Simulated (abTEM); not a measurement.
# Electron beams through HgS along [001]

HgS, cubic, space group F4̄3m (No. 216), with a = 6.012 Å. A parallel beam of 200 keV electrons enters along [001]; the intensities behind ever thicker crystals come from a multislice simulation (abTEM) with the atoms at rest. Each diffracted beam stands for itself alone; its equivalents by symmetry are as strong.

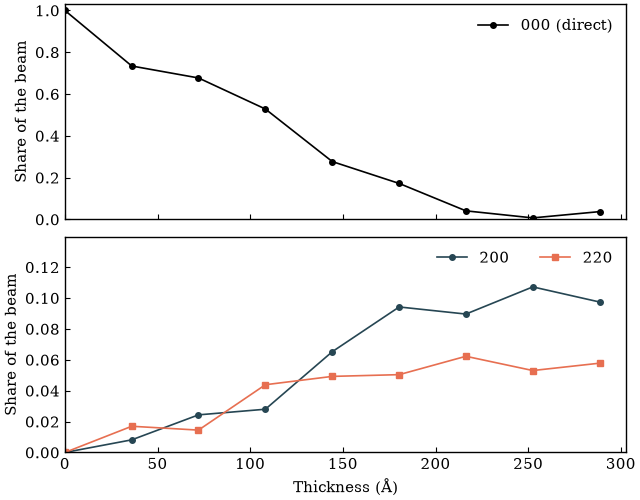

The direct beam weakens to 1 % at 252 Å and stands at 4 % at 289 Å. The strongest diffracted beam, 200, reaches 10.7 % at 252 Å. The points lie 36 Å apart, so quicker swings would not show.

Measured cost: 9.5 s on 1 thread of Arm Neoverse V1, shared host (abTEM, diffraction pattern, HgS).
